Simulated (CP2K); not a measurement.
**C3H9Sb (trimethylantimony): BLYP-D3(BJ)/DZVP-MOLOPT-SR-GTH (core potential)**

What is the energy change on altering one bond length of C3H9Sb (trimethylantimony) at BLYP-D3(BJ)/DZVP-MOLOPT-SR-GTH (core potential)? 

The calculation is run with CP2K 2026.2.

1 further run of the same task is left out (set aside as unsound or not needed).

## Step 1: Starting point

C3H9Sb has 13 atoms, charge 0, and is taken as a singlet. SMILES: `C[Sb](C)C`. The shape is that of a PBE0-D4/def2-TZVP optimisation.

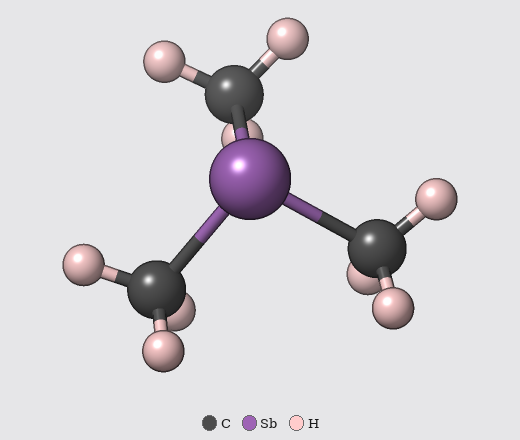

Viewed from a chosen angle; carbon dark grey, antimony purple, hydrogen pink.

## Step 2: A single-point energy at BLYP-D3(BJ)/DZVP-MOLOPT-SR-GTH (core potential)

File job.inp:

```
&GLOBAL
 PROJECT_NAME job
 RUN_TYPE ENERGY
 PRINT_LEVEL MEDIUM
&END
&FORCE_EVAL
 METHOD QS
 &DFT
  BASIS_SET_FILE_NAME BASIS_MOLOPT
  POTENTIAL_FILE_NAME GTH_POTENTIALS
  CHARGE 0
  MULTIPLICITY 1
  ! Quickstep
  &QS
   METHOD GPW
   EPS_DEFAULT 1.0E-10
  &END
  &MGRID
   CUTOFF 400
   REL_CUTOFF 50
   NGRIDS 4
  &END
  ! cluster boundary conditions
  &POISSON
   PERIODIC NONE
   POISSON_SOLVER MULTIPOLE
  &END
  ! self-consistent field
  &SCF
   SCF_GUESS ATOMIC
   EPS_SCF 1.0E-06
   MAX_SCF 80
   ADDED_MOS 5
   &DIAGONALIZATION
    ALGORITHM STANDARD
   &END
   &MIXING
    METHOD BROYDEN_MIXING
    ALPHA 0.3
    NBUFFER 8
   &END
  &END
  ! exchange and correlation
  &XC
   &XC_FUNCTIONAL BLYP
   &END
   &VDW_POTENTIAL
    POTENTIAL_TYPE PAIR_POTENTIAL
    &PAIR_POTENTIAL
     TYPE DFTD3(BJ)
     PARAMETER_FILE_NAME dftd3.dat
     REFERENCE_FUNCTIONAL BLYP
     R_CUTOFF 15
    &END
   &END
  &END
  ! extra output
  &PRINT
   &MOMENTS
    PERIODIC F
    REFERENCE COM
    MAX_MOMENT 1
   &END
   &MO ON
    ENERGIES T
    OCCUPATION_NUMBERS T
    NDIGITS 6
    &EACH
     QS_SCF 0
    &END
    ADD_LAST NUMERIC
   &END
   &HIRSHFELD OFF
   &END
  &END
 &END
 ! structure
 &SUBSYS
  ! vacuum box
  &CELL
   ABC [angstrom] 10.8 12.1 10.1
   PERIODIC NONE
  &END
  &COORD
   SCALED T
   C    0.41265046   0.63352355   0.42360743
   Sb   0.53113750   0.49367975   0.38499554
   C    0.61404120   0.49399132   0.57929554
   C    0.39231065   0.37224091   0.43407475
   H    0.46779676   0.70901281   0.42598861
   H    0.36576806   0.62298388   0.51845099
   H    0.34383565   0.64090207   0.34506287
   H    0.54228009   0.50035165   0.65493713
   H    0.66630787   0.41784256   0.59398861
   H    0.67727731   0.56387479   0.58826980
   H    0.43526528   0.29098719   0.44282525
   H    0.32272269   0.36902355   0.35590644
   H    0.34785787   0.39374008   0.52758960
  &END
  &KIND C
   BASIS_SET DZVP-MOLOPT-SR-GTH-q4
   POTENTIAL GTH-BLYP-q4
  &END
  &KIND Sb
   BASIS_SET DZVP-MOLOPT-SR-GTH-q5
   POTENTIAL GTH-BLYP-q5
  &END
  &KIND H
   BASIS_SET DZVP-MOLOPT-SR-GTH-q1
   POTENTIAL GTH-BLYP-q1
  &END
 &END
&END
```

Command:

```sh
$ OMP_NUM_THREADS=1 cp2k.psmp -i job.inp -o job.out
```

Log:

```text
CP2K| version string:                                       CP2K version 2026.2
[...]
 GLOBAL| Method name                                                        CP2K
[...]
 GLOBAL| Run type                                                         ENERGY
[...]
 DFT| Spin restricted Kohn-Sham (RKS) calculation                            RKS
 DFT| Multiplicity                                                             1
[...]
 DFT| Charge                                                                   0
[...]
 FUNCTIONAL| BECKE88:
 FUNCTIONAL| LYP:
[...]
 QS| Method:                                                                 GPW
[...]
 QS| Density cutoff [a.u.]:                                                200.0
[...]
 QS| Relative density cutoff [a.u.]:                                        25.0
[...]
                             - Atoms:                                         13
[...]
                             - Spherical basis functions:                     97
[...]
 Number of electrons:                                                         26
[...]
     1 NoMix/Diag. 0.30E+00    1.2     0.84737013       -26.4028082345 -2.64E+01
[...]
    18 Broy./Diag. 0.30E+00    1.7     0.00000088       -27.8197724844  1.90E-05
  *** SCF run converged in    18 steps ***
[...]
  Overlap energy of the core charge distribution:               0.00000271838728
  Self energy of the core charge distribution:                -64.70040194599751
  Core Hamiltonian energy:                                     19.70618934279729
  Hartree energy:                                              26.96741006871844
  Exchange-correlation energy:                                 -9.76967940790754
  Dispersion energy:                                           -0.02329326043099
  Total energy:                                               -27.81977248443302
[...]
                     Mulliken Population Analysis
 #  Atom  Element  Kind  Atomic population                           Net charge
       1     C        1          4.373865                             -0.373865
       2     Sb       2          4.411809                              0.588191
       3     C        1          4.372273                             -0.372273
       4     C        1          4.373659                             -0.373659
       5     H        3          0.941012                              0.058988
       6     H        3          0.941456                              0.058544
       7     H        3          0.940833                              0.059167
       8     H        3          0.940702                              0.059298
       9     H        3          0.940583                              0.059417
      10     H        3          0.940678                              0.059322
      11     H        3          0.940988                              0.059012
      12     H        3          0.940716                              0.059284
[...]
 ENERGY| Total FORCE_EVAL ( QS ) energy [hartree]            -27.819772484433020
[...]
```

Wall time 32 s (1 thread of Arm Neoverse V2, shared host); peak memory 1.8 GiB.

## Step 3: The distorted shape at the same level

File job.inp:

```
&FORCE_EVAL
    METHOD Quickstep
    &DFT
        BASIS_SET_FILE_NAME BASIS_MOLOPT
        POTENTIAL_FILE_NAME GTH_POTENTIALS
        ! Quickstep
        &QS
            METHOD GPW
            EPS_DEFAULT 1.0E-10
        &END
        &MGRID
            CUTOFF 400
            REL_CUTOFF 50
            NGRIDS 4
        &END
        ! isolated system
        &POISSON
            PERIODIC NONE
            POISSON_SOLVER MULTIPOLE
        &END
        ! self-consistent field
        &SCF
            SCF_GUESS ATOMIC
            EPS_SCF 1.0E-06
            MAX_SCF 150
            ADDED_MOS 3
            &DIAGONALIZATION
                ALGORITHM STANDARD
            &END
            &MIXING
                METHOD BROYDEN_MIXING
                ALPHA 0.3
                NBUFFER 4
            &END
        &END
        ! exchange and correlation
        &XC
            &XC_FUNCTIONAL BLYP
            &END
            &VDW_POTENTIAL
                POTENTIAL_TYPE PAIR_POTENTIAL
                &PAIR_POTENTIAL
                    TYPE DFTD3(BJ)
                    PARAMETER_FILE_NAME dftd3.dat
                    REFERENCE_FUNCTIONAL BLYP
                    R_CUTOFF 15
                &END
            &END
        &END
        ! extra output
        &PRINT
            &MOMENTS
                PERIODIC F
                REFERENCE COM
                MAX_MOMENT 1
            &END
            &MO ON
                ENERGIES T
                OCCUPATION_NUMBERS T
                NDIGITS 6
                &EACH
                    QS_SCF 0
                &END
                ADD_LAST NUMERIC
            &END
            &HIRSHFELD OFF
            &END
        &END
    &END
    ! structure
    &SUBSYS
        ! box in angstrom
        &CELL
            ABC 11.1 12.3 10.1
            PERIODIC NONE
        &END
        &COORD
            C     -0.402168     1.834035    -0.671103
            Sb     0.877492     0.141925    -1.061083
            C      1.772852     0.145695     0.901347
            C     -0.846730    -1.547890    -0.491030
            H      0.193412     2.747455    -0.647053
            H     -0.908498     1.706505     0.286817
            H     -1.145368     1.923315    -1.464403
            H      0.997832     0.222655     1.665327
            H      2.337332    -0.775705     1.049747
            H      2.455802     0.991285     0.991987
            H     -0.382820    -2.531060    -0.402650
            H     -1.598280    -1.586820    -1.280530
            H     -1.326820    -1.287750     0.453470
        &END
        &TOPOLOGY
            &CENTER_COORDINATES
            &END
        &END
        &KIND C
            BASIS_SET DZVP-MOLOPT-SR-GTH-q4
            POTENTIAL GTH-BLYP-q4
        &END
        &KIND Sb
            BASIS_SET DZVP-MOLOPT-SR-GTH-q5
            POTENTIAL GTH-BLYP-q5
        &END
        &KIND H
            BASIS_SET DZVP-MOLOPT-SR-GTH-q1
            POTENTIAL GTH-BLYP-q1
        &END
    &END
&END

&GLOBAL
    PROJECT job
    RUN_TYPE ENERGY
    PRINT_LEVEL MEDIUM
&END
```

Command:

```sh
$ OMP_NUM_THREADS=1 cp2k.psmp job.inp > job.out
```

Log:

```text
CP2K| version string:                                       CP2K version 2026.2
[...]
 GLOBAL| Method name                                                        CP2K
[...]
 GLOBAL| Run type                                                         ENERGY
[...]
 DFT| Spin restricted Kohn-Sham (RKS) calculation                            RKS
 DFT| Multiplicity                                                             1
[...]
 DFT| Charge                                                                   0
[...]
 FUNCTIONAL| BECKE88:
 FUNCTIONAL| LYP:
[...]
 QS| Method:                                                                 GPW
[...]
 QS| Density cutoff [a.u.]:                                                200.0
[...]
 QS| Relative density cutoff [a.u.]:                                        25.0
[...]
                             - Atoms:                                         13
[...]
                             - Spherical basis functions:                     97
[...]
 Number of electrons:                                                         26
[...]
     1 NoMix/Diag. 0.30E+00    1.3     0.85490838       -26.3487755863 -2.63E+01
[...]
    21 Broy./Diag. 0.30E+00    1.7     0.00000035       -27.8086595360 -3.96E-06
  *** SCF run converged in    21 steps ***
[...]
  Overlap energy of the core charge distribution:               0.00000270839797
  Self energy of the core charge distribution:                -64.70040194599751
  Core Hamiltonian energy:                                     19.54950197944355
  Hartree energy:                                              27.07874558741421
  Exchange-correlation energy:                                 -9.71421664154331
  Dispersion energy:                                           -0.02229122366859
  Total energy:                                               -27.80865953595368
[...]
                     Mulliken Population Analysis
 #  Atom  Element  Kind  Atomic population                           Net charge
       1     C        1          4.369927                             -0.369927
       2     Sb       2          4.452571                              0.547429
       3     C        1          4.368235                             -0.368235
       4     C        1          4.334329                             -0.334329
       5     H        3          0.939791                              0.060209
       6     H        3          0.938660                              0.061340
       7     H        3          0.938974                              0.061026
       8     H        3          0.937843                              0.062157
       9     H        3          0.938649                              0.061351
      10     H        3          0.939475                              0.060525
      11     H        3          0.947159                              0.052841
      12     H        3          0.946903                              0.053097
[...]
 ENERGY| Total FORCE_EVAL ( QS ) energy [hartree]            -27.808659535953684
[...]
```

It took 37 s on 1 thread of Arm Neoverse V2, shared host; peak memory 1.5 GiB.

## Step 4: Results

Level: BLYP-D3(BJ)/DZVP-MOLOPT-SR-GTH (core potential).

| quantity | value |
| --- | --- |
| first shape: total energy | -27.81977 Eh |
| first shape: dipole moment | 0.46 D |
| first shape: HOMO energy | -5.13 eV |
| first shape: LUMO energy | 0.12 eV |
| first shape: HOMO–LUMO gap | 5.26 eV |
| first shape: dispersion energy | -61.16 kJ/mol |
| distorted shape: total energy | -27.80866 Eh |
| distorted shape: dipole moment | 0.64 D |
| distorted shape: HOMO energy | -5.22 eV |
| distorted shape: LUMO energy | -0.75 eV |
| distorted shape: HOMO–LUMO gap | 4.47 eV |
| distorted shape: dispersion energy | -58.53 kJ/mol |
| energy change with the Sb2–C4 bond stretched from 2.157 to 2.481 Å | 0.302 eV |

**Reading.** With the Sb2–C4 bond stretched from 2.157 to 2.481 Å the energy rises by 0.30 eV (7.0 kcal/mol). The first shape isn't relaxed at this level, so the change isn't measured from a minimum.
